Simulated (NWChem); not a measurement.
## HCl: single-point calculation

HCl, computed with MP2/6-311+G**, RHF (NWChem 7.3.0).

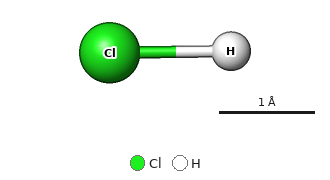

Figure 1. The structure (ball-and-stick view, seen at a tilt). Bond lengths as drawn: Cl–H 1.28 Å.

The input:
```
start clh
title "ClH energy"
memory total 2200 mb
geometry units bohr noautosym nocenter noautoz
   Cl     1.03179046    -0.33731611     0.53063510
   H     -1.03179046     0.33731611    -0.53063510
end
basis spherical bse
   * library 6-311+G**
end
scf
   thresh 1e-08
   maxiter 80
   print low
end
mp2
   freeze core 5
   tight
end
task mp2 energy
```

Launched with:
```bash
nwchem clh.nw > clh.out
```

What the program printed:
```
Northwest Computational Chemistry Package (NWChem) 7.3.0
             --------------------------------------------------------

           Job information
           ---------------

    nwchem branch   = 7.3.0
    use scalapack   = T
    input           = clh.nw
    prefix          = clh.
    data base       = ./clh.db
    status          = startup
    nproc           =        1

           Memory information
           ------------------

    heap     =     72089594 doubles =      550.0 Mbytes
    stack    =     72089599 doubles =      550.0 Mbytes
    global   =    144179200 doubles =     1100.0 Mbytes (distinct from heap & stack)
    total    =    288358393 doubles =     2200.0 Mbytes
    verify   = yes
    hardfail = no

           Directory information
           ---------------------

  0 permanent = .
  0 scratch   = .

                                NWChem Input Module
                                -------------------

                                    ClH energy
                                    ----------

                             Geometry "geometry" -> ""
                             -------------------------

 Output coordinates in a.u. (scale by  1.000000000 to convert to a.u.)

  No.       Tag          Charge          X              Y              Z
 ---- ---------------- ---------- -------------- -------------- --------------
    1 Cl                  17.0000     1.03179046    -0.33731611     0.53063510
    2 H                    1.0000    -1.03179046     0.33731611    -0.53063510

      Atomic Mass
      -----------

      Cl                34.968850
      H                  1.007825

 Effective nuclear repulsion energy (a.u.)       7.0347769675

            Nuclear Dipole moment (a.u.)
            ----------------------------
        X                 Y               Z
 ---------------- ---------------- ----------------
    16.5086473600    -5.3970577600     8.4901616000

            XYZ format geometry
            -------------------
     2
 geometry
 Cl                    0.54600004    -0.17850001     0.28080002
 H                    -0.54600004     0.17850001    -0.28080002

 ==============================================================================
                                internuclear distances
 ------------------------------------------------------------------------------
       center one      |      center two      | atomic units |       a.u.
 ------------------------------------------------------------------------------
    2 H                |   1 Cl               |     2.41657  |     2.41657
 ------------------------------------------------------------------------------
                         number of included internuclear distances:          1
 ==============================================================================

 Summary of "ao basis" -> "" (spherical)
 ------------------------------------------------------------------------------
       Tag                 Description            Shells   Functions and Types
 ---------------- ------------------------------  ------  ---------------------
 *                         6-311+G**                  on all atoms

                      Basis "ao basis" -> "ao basis" (spherical)
                      -----
  [basis functions not shown]

 Summary of "ao basis" -> "ao basis" (spherical)
 ------------------------------------------------------------------------------
       Tag                 Description            Shells   Functions and Types
 ---------------- ------------------------------  ------  ---------------------
 Cl                        6-311+G**                14       30   7s6p1d
 H                         6-311+G**                 4        6   3s1p

                                 NWChem SCF Module
                                 -----------------

                                    ClH energy

  ao basis        = "ao basis"
  functions       =    36
  atoms           =     2
  closed shells   =     9
  open shells     =     0
  charge          =   0.00
  wavefunction    = RHF
  input vectors   = atomic
  output vectors  = ./clh.movecs
  use symmetry    = F
  symmetry adapt  = F

 Forming initial guess at       0.1s

 Starting SCF solution at       0.2s

       Final RHF  results
       ------------------

         Total SCF energy =   -460.095272475569
      One-electron energy =   -649.761247133194
      Two-electron energy =    182.631197690115
 Nuclear repulsion energy =      7.034776967509

        Time for solution =      1.7s

                   NWChem MP2 Semi-direct Energy/Gradient Module
                   ---------------------------------------------

                                    ClH energy

  Basis functions       =     36
  Molecular orbitals    =     36
  Frozen core           =      5
  Frozen virtuals       =      0
  Active alpha occupied =      4
  Active beta occupied  =      4
  Active alpha virtual  =     27
  Active beta virtual   =     27
  Use MO symmetry       = F
  Use skeleton AO sym   = F

  AO/Fock/Back tols     =   1.0D-11  1.0D-11  1.0D-11

 GA uses MA = F    GA memory limited = T

 Available:
  local mem=  1.26D+08
 global mem=  1.44D+08
 local disk=  0.00D+00
   1 passes of   4:        2097152                       5397                    246826.
   1 passes of   4: M    126154584           G      144176608           F     124057432.

 Semi-direct pass number   1 of   1  for RHF alpha+beta  at        1.9s
 Done moints_semi at        2.2s
 Done maket at        2.2s
 Done multipass loop at        2.2s

          -------------------------------------------
          SCF energy                -460.095272475569
          Correlation energy          -0.149410084030
          Singlet pairs               -0.095247038269
          Triplet pairs               -0.054163045760
          Total MP2 energy          -460.244682559599
          -------------------------------------------

          ---------------------------------------------------
                    Spin Component Scaled (SCS) MP2
          Same spin pairs                     -0.036108697174
          Same spin scaling factor             0.333333333333
          Opposite spin pairs                 -0.113301386856
          Opposite spin scaling fact.          1.200000000000
          SCS-MP2 correlation energy          -0.147997896619
          Total SCS-MP2 energy              -460.243270372188
          ---------------------------------------------------

 -----------------------
 Task  times  cpu:        2.2s     wall:        2.2s
 Total times  cpu:        2.2s     wall:        2.2s
```

Results in brief:

- outcome: converged
- total energy: −460.244683 hartree
- SCF energy: −460.095272 hartree
- correlation energy: −0.149410 hartree
- basis functions: 36
- hardware: 1 thread of AMD EPYC (Zen 3), 16 GiB of memory available, shared host
- wall time: 3.3 s
- peak memory: 0.094 GiB
